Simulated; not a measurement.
# λ, α²F and ρ(T) of Zn-Ag-Ag-Zn stack of (111) layers, part 3 of 4

Aim: how strongly do electrons couple to phonons in Zn-Ag-Ag-Zn stack of (111) layers, and what resistivity does that give?

DFT PBEsol, scalar-relativistic, plane waves, PAW; PAW set soft_1.

So far. Step 4 (Phonons: q 2×2×1, k 6×6×1): Among the solved wavevectors the lowest mode, translations apart, is 12.9 cm⁻¹, so these are real on this k mesh. Step 5 (Lattice stability: q 3×3×1, k 9×9×1): Among the solved wavevectors the lowest mode, translations apart, is 26.2 cm⁻¹, so these are real on this k mesh.

## (6) Resistivity: q 3×3×1, k 9×9×1, scattering 18×18×1

Phonons, couplings and the Boltzmann equation in one run.

The input, input.yaml:

```yaml
crystal:
  lattice:
    - [2.7291658354, -2.7242e-06, 0.0]
    - [-1.3645805585, 2.3635283067, 0.0]
    - [0.0, 0.0, 37.9681770654]
  atoms:
    - { symbol: Zn, position: [0.0, 0.0, 0.1430079887] }
    - { symbol: Ag, position: [0.3333333333, 0.6666666667, 0.2054453083] }
    - { symbol: Ag, position: [0.6666666667, 0.3333333333, 0.2708506689] }
    - { symbol: Zn, position: [0.0, 0.0, 0.3332879885] }
  periodic: [true, true, false]
kpoints:
  mp_grid: { grid: [9, 9, 1] }
hamiltonian:
  xc: pbesol
  pseudopotentials: { kind: paw, paw: { folder: soft_1 }, xc_functional: pbe }
scf:
  occupations: { method: methfessel_paxton, width: 0.2 }
output:
  eigenvalues: true
phonons:
  method: dfpt
  qmesh: [3, 3, 1]
  temperatures: { t_max: 1000, t_step: 50 }
  qpath:
    path:
      - [0.0, 0.0, 0.0]
      - [0.5, 0.0, 0.0]
      - [0.33333333, 0.33333333, 0.0]
      - [0.0, 0.0, 0.0]
    npoints: 10
  electrical_resistivity:
    mesh: [18, 18, 1]
    temperatures: [20.0, 50.0, 77.0, 100.0, 150.0, 200.0, 300.0, 400.0, 600.0, 800.0]
  superconductivity: { mesh: [18, 18, 1] }
```

Launch:

```console
$ dft run input.yaml --threads 4 --pin off --max-ram 12288MiB --backend cpu --events-out ev --progress --plain --runs-dir out
```

Numbers of over 12 decimals in the logs are rounded to 6 here.

The program printed:

```text
[...]
Crystal: 4 atoms, lattice volume = 244.912 Å³
Basis set: ecut = 420 eV, 4825 PW (Γ), exchange–correlation on 40×40×512 points (8 copies of the dense FFT grid, shifted against one another)
Bands: 38, of which v1, the nominal top of the filled ones, is band 31 counted from 1 (30 counted from 0)
Symmetry: 12 space group operations
k-points: 12 of 81 (irreducible under 6 space group operations, time reversal used)
[...]
SCF iter   1: F=—  HF=-21606.530282 eV  |F-HF|=—  |Δ(HF+E_count)|=         —  Δρ=3.66e-2  dr2=3.30e0  ethr=3.10e-3  ⟨swp⟩=17.2  Hψ=3758  notcnv=0
[...]
SCF iter  16: F=-21605.591995 eV  HF=-21605.591995 eV  |F-HF|=1.75e-10  |Δ(HF+E_count)|=  2.29e-10  S|Δr|=    0.00e0  Δρ=1.61e-8  dr2=1.39e-12  ethr=1.00e-12  ⟨swp⟩=8.8  Hψ=3049  notcnv=0
SCF 1 converged in 16 iterations: F = -21605.591995 eV  dr2 = 1.39e-12
[...]
k-points: 12 of 81
SCF iter   1: F=—  HF=-21606.530282 eV  |F-HF|=—  |Δ(HF+E_count)|=         —  Δρ=3.66e-2  dr2=3.30e0  ethr=3.10e-3  ⟨swp⟩=17.2  Hψ=3758  notcnv=0
[...]
SCF iter  16: F=-21605.591995 eV  HF=-21605.591995 eV  |F-HF|=1.75e-10  |Δ(HF+E_count)|=  4.00e-11  S|Δr|=    0.00e0  Δρ=1.60e-8  dr2=1.30e-12  ethr=1.00e-12  ⟨swp⟩=2.9  Hψ=1359  notcnv=0
SCF 2 converged in 16 iterations: F = -21605.591995 eV  dr2 = 1.30e-12
[...]
SCF converged after 16 iterations
[...]
Free energy (F): -21605.591995 eV
[...]
Internal energy: -21605.590582 eV  (E = F + TS)
E sigma→0 (E₀):  -21605.591642 eV
Entropy (-TS):   -0.001413 eV (-0.353 meV/atom)
Fermi energy:    -4.761518 eV
[...]
--- Band table (eV; the first three rows and the last of 12) ---
  k-point 0: bands = [... 27 lower, -8.2336, -8.2336, -7.8801, -7.8801, -7.1232, -5.7477, -1.3847 (-1.3848°), -0.5001 (-0.5050°), ... 3 higher]
  k-point 1: bands = [... 27 lower, -8.4610, -8.3072, -7.9949, -7.8926, -6.7110, -5.0161, -1.1445 (-1.1446°), -0.1559 (-0.1610°), ... 3 higher]
  k-point 2: bands = [... 27 lower, -8.6519, -8.3984, -7.9360, -7.6811, -5.7291, -3.4574, -0.3970 (-0.3970°), 0.8655 (0.8598°), ... 3 higher]
  k-point 11: bands = [... 27 lower, -8.1945, -2.5220, -2.5220, -2.3985, -2.3166, -2.3166, -2.0516, 0.5495, ... 3 higher]
  ° read free of the cell's end (the report's vacuum.weakly_bound_levels)
[...]
ASR residual: 1.562e-5 → 0.000e0 eV/Å²; symmetrization residual: 3.726e-7 eV/Å²
[...]
ASR residual per site (eV/Å²): 1.56e-5 1.03e-5 1.07e-5 1.56e-5
[...]
--- Phonons (arbitrary-q DFPT): 3 irreducible q on the 3×3×1 mesh ---
[...]
interpolated dispersion: 31 rows × 12 modes
[...]
--- Electrical resistivity: potentials and phonons of a 3×3×1 supercell ---
  scattering by harmonic phonons alone, with no dipole-dipole term; scattering by other electrons, impurities, surfaces and spin disorder is left out, and so is spin–orbit coupling
  the resistivity is that of a variational response, whose dependence on the energy is improved iteratively
  tensors lie in the sheet's plane, the Hall coefficient along its normal; that, the resistivity and the plasma energy are of the whole cell, vacuum included; the cell is 37.968 Å high
  at the Fermi level of each mesh (of a tensor half of its trace):
           mesh   spin    states/(eV spin)  plasma energy (eV)         λ      λ_tr    ħω_log (meV)
        18×18×1                     0.6072              4.5828    0.5137    0.3845           7.381
          9×9×1                     0.7667              4.3711    0.6763    0.5219           7.948
  resistivity on the deck's mesh, µΩ·cm:
     T (K)       trace/2  mesh converged            xx            yy            zz    lowest order   relaxation time
     20.00     2.2759e-1              no     2.2759e-1     2.2759e-1      0.0000e0       3.0678e-1         3.9896e-1
     50.00      2.1794e0              no      2.1794e0      2.1794e0      0.0000e0        2.3730e0          2.9841e0
     77.00      4.4140e0              no      4.4140e0      4.4140e0      0.0000e0        4.6380e0          5.8819e0
    100.00      6.3338e0              no      6.3338e0      6.3338e0      0.0000e0        6.6122e0          8.3501e0
    150.00      1.0491e1              no      1.0491e1      1.0491e1      0.0000e0        1.0972e1          1.3663e1
    200.00      1.4651e1              no      1.4651e1      1.4651e1      0.0000e0        1.5337e1          1.8953e1
    300.00      2.2899e1              no      2.2899e1      2.2899e1      0.0000e0        2.3940e1          2.9412e1
    400.00      3.1100e1              no      3.1100e1      3.1100e1      0.0000e0        3.2457e1          3.9768e1
    600.00      4.7604e1              no      4.7604e1      4.7604e1      0.0000e0        4.9480e1          6.0445e1
    800.00      6.3922e1              no      6.3922e1      6.3922e1      0.0000e0        6.6415e1          8.0736e1
  sheet resistance at 20 K: 0.5994 Ω
  mean free path at 20 K (of a tensor half of its trace): 1427 nm by what each carries, 1125 by the Fermi surface alone
  sheet resistance at 50 K: 5.740 Ω
[...]
Hall coefficient in a weak field at 50 K (along the normal): (none: it, or that of a finer mesh, parts from a neighbouring mesh's by over half of the finer one's) (as a tensor it moves by 73.6 % between the two finest meshes); by each state's relaxation time: 1.455e-10 m³/C; by a constant relaxation time: 7.301e-11 m³/C
  sheet resistance at 77 K: 11.63 Ω
[...]
sheet resistance at 100 K: 16.68 Ω
[...]
sheet resistance at 150 K: 27.63 Ω
[...]
sheet resistance at 200 K: 38.59 Ω
[...]
sheet resistance at 300 K: 60.31 Ω
[...]
sheet resistance at 400 K: 81.91 Ω
[...]
sheet resistance at 600 K: 125.4 Ω
[...]
sheet resistance at 800 K: 168.4 Ω
[...]
the resistivity times a path that all electrons share, by the Fermi surface of the deck's mesh alone (half of the trace): 2.561e-15 Ω·m²
  not converged in the mesh (λ; λ_tr; the resistivity at 20 K by 36.18 %; the resistivity at 50 K by 40.49 %; the resistivity at 77 K by 41.66 %; the resistivity at 100 K by 40.86 %; the resistivity at 150 K by 37.84 %; the resistivity at 200 K by 35.08 %; the resistivity at 300 K by 31.63 %; the resistivity at 400 K by 29.37 %; the resistivity at 600 K by 25.70 %; the resistivity at 800 K by 23.26 %): between neighb [...]
  vibrations of 9 cells: unjudged by the run; compare a larger repeat
  the changes of the potential over all sites missed a rigid shift's by 0.09 % (the site terms' by 0.03 %)
  at the force constants' own smearing the fine mesh and the k-points of their solves give squared frequencies that differ by 50.2 % of the larger at the most, at (0.3333, 0.3333, 0)
--- Superconductivity: potentials and phonons of a 3×3×1 supercell ---
           mesh         λ    ħω_log (meV)  μ* declared at (meV)
        18×18×1    0.5137           7.381               10.456
          9×9×1    0.6763           7.948               10.646
  λ by the species' shares of the modes' patterns: Zn 0.2993, Ag 0.2144
  with the Fermi level up to 28.0 meV (the hardest mode) off, states and modes as they are: density of states 0.6016 to 0.6107 /eV of one spin and cell, λ 0.5112 to 0.5145
  transition temperature on the deck's mesh (K), isotropic and anisotropic, restricted to the Fermi surface (FSR) and over the full bandwidth (FBW), and the last with the density of states resolved in a narrower window:
        μ*   McMillan   Allen–Dynes      iso. FSR      iso. FBW    aniso. FSR    aniso. FBW  narrow window
      0.08      1.509         1.552         1.352         1.344         1.446         1.442          1.442
      0.10      1.156         1.186         0.989         0.985         1.073         1.071          1.071
      0.12      0.852         0.871         0.695         0.696         0.770         0.771          0.770
      0.13      0.718         0.734         0.573         0.576         0.642         0.645          0.644
      0.14      0.597         0.610         0.467         0.471         0.530         0.534          0.533
      0.16      0.394         0.401         0.296         0.303         0.348         0.354          0.353
      0.20      0.131         0.134    none_found         0.103         0.125         0.132          0.131
  none_found: no transition down to 0.1 K
  isotope coefficients −∂ln Tc/∂ln M under μ* = 0.13, the force constants as they are, of the isotropic transitions restricted to the Fermi surface and over the full bandwidth: Zn 0.181 and 0.177, Ag 0.151 and 0.149
  gaps at the Fermi level over the full bandwidth under μ* = 0.1, 0.268 K: 0.105 to 0.251 meV
[...]
not converged in the mesh (λ, the transition temperature): between neighbouring meshes, the two finest first, λ moves by 31.65 % and the anisotropic transition temperature over the full bandwidth at μ* = 0.13 by 223.15 %; converged means that the two finest part by at most 2.00 % and 5.00 %
  vibrations of 9 cells: unjudged by the run; compare a larger repeat
[...]
```

Run time: 9.5 min. Hardware: 4 threads of Arm Neoverse V1, shared host; peak memory 3 GiB; 37 min of CPU time.

Numbers from this step:

* cell height: 37.97 Å
* sheet resistance 300K: 60.31 Ω/square, mean in the plane
* resistivity at 300 K: 22.9 μΩ cm, mean of the axes, of the whole cell with its vacuum
* coupling constant λ: 0.5137
* density of states at the Fermi level: 0.6072 states/eV a spin and cell
* log mean phonon energy ħω_log: 7.381 meV
* transport coupling constant λ_tr: 0.3845, 0.3845, 0 (xx, yy, zz)
* Drude plasma energy: 4.583, 4.583, 0 eV (xx, yy, zz), of the whole cell with its vacuum
* second-moment phonon energy ħω₂: 10.46 meV

The Eliashberg function α²F has structure finer than the step of the table below, so its rows give means over 2 meV, whole bins alone (the curve runs from 0.109 to 27.9 meV). Peaks (meV: height): α²F 5.6: 0.269, 9.7: 0.403, 10.8: 0.642, 12.2: 0.246, 17.6: 0.246; α²F tr 5.6: 0.322, 9.7: 0.275, 10.8: 0.467, 12.2: 0.191, 17.6: 0.236.

Eliashberg function α²F against phonon energy; means over each step:

```
phonon energy (meV)      α²F   α²F tr
                  2   0.0246  0.00547
                  4   0.0400   0.0192
                  6    0.121    0.132
                  8   0.0933   0.0710
                 10    0.338    0.238
                 12    0.180    0.145
                 14   0.0656   0.0714
                 16   0.0733   0.0769
                 18    0.178    0.167
                 20   0.0224   0.0181
                 22  0.00865  0.00694
                 24   0.0101  0.00853
                 26   0.0192   0.0175
```

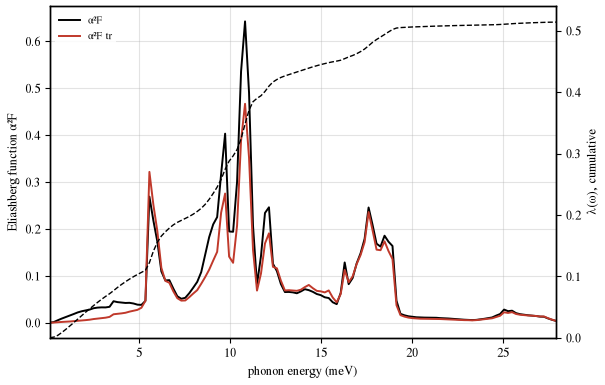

Eliashberg function α²F, plotted against phonon energy. The dashed line is the running λ.

The run reports squared frequencies that differ by up to 50 % between the solve mesh and the fine mesh. Some states were left unconverged by the eigensolver. By its own test the run is not converged in the mesh. λ = 0.514 and 60.3 Ω per square at 300 K. The run's own test puts 32 % between its two finest meshes on the component of the resistivity at 300 K that moves most, so it is not converged. By the run's own test λ moves by 32 % between its two finest scattering meshes.

## (7) Coupling and resistivity: scattering mesh 24×24×1

The next rung changes the scattering mesh, which samples the Fermi surface.

Changes to input.yaml since step 6:

```diff
@@ -32,4 +32,4 @@
   electrical_resistivity:
-    mesh: [18, 18, 1]
+    mesh: [24, 24, 1]
     temperatures: [20.0, 50.0, 77.0, 100.0, 150.0, 200.0, 300.0, 400.0, 600.0, 800.0]
-  superconductivity: { mesh: [18, 18, 1] }
+  superconductivity: { mesh: [24, 24, 1] }
```

The program printed:

```text
[...]
Crystal: 4 atoms, lattice volume = 244.912 Å³
Basis set: ecut = 420 eV, 4825 PW (Γ), exchange–correlation on 40×40×512 points (8 copies of the dense FFT grid, shifted against one another)
Bands: 38, of which v1, the nominal top of the filled ones, is band 31 counted from 1 (30 counted from 0)
Symmetry: 12 space group operations
[...]
0.14      0.598         0.611         0.477         0.481         0.546         0.551          0.549
      0.16      0.390         0.397         0.300         0.306         0.357         0.362          0.361
      0.20      0.126         0.128    none_found    none_found         0.126         0.131          0.130
  none_found: no transition down to 0.1 K
[...]
vibrations of 9 cells: unjudged by the run; compare a larger repeat
[...]
[key lines of the parts left out:]
SCF converged after 16 iterations
Free energy (F): -21605.591995 eV
Fermi energy:    -4.761518 eV
```

Elapsed: 9.7 min, on 4 threads; peak memory 3 GiB; 37 min of CPU time.

This step gave:

- sheet resistance 300K: 59.07 Ω/square, mean in the plane
- resistivity at 300 K: 22.43 μΩ cm, mean of the axes, of the whole cell with its vacuum
- coupling constant λ: 0.5079
- density of states at the Fermi level: 0.6146 states/eV a spin and cell
- log mean phonon energy ħω_log: 7.845 meV
- transport coupling constant λ_tr: 0.401, 0.401, 0 (xx, yy, zz)
- Drude plasma energy: 4.626, 4.626, 0 eV (xx, yy, zz), of the whole cell with its vacuum
- second-moment phonon energy ħω₂: 10.69 meV

The run reports squared frequencies that differ by up to 50 % between the solve mesh and the fine mesh. Some states were left unconverged by the eigensolver. By its own test the run is not converged in the mesh. λ = 0.508 and 59.1 Ω per square at 300 K, against 0.514 and 60.3 in the run with q 3×3×1, k 9×9×1, scattering 18×18×1 (-1.1 % and -2.1 %). The run's own test puts 11 % between its two finest meshes on the component of the resistivity at 300 K that moves most, more than that change. By the run's own test λ moves by 13 % between its two finest scattering meshes.

(Continued in part 4 of 4.)

[Logs are printed without paths, hosts, clocks, repeated set-up lines and the standing remarks that a program may print on its own settings, such as how far it seeks lower states.]

[Hosts, paths, dates, database ids (printed as entryN), source tags and the programs' standing remarks are cut or masked in the printed files.]
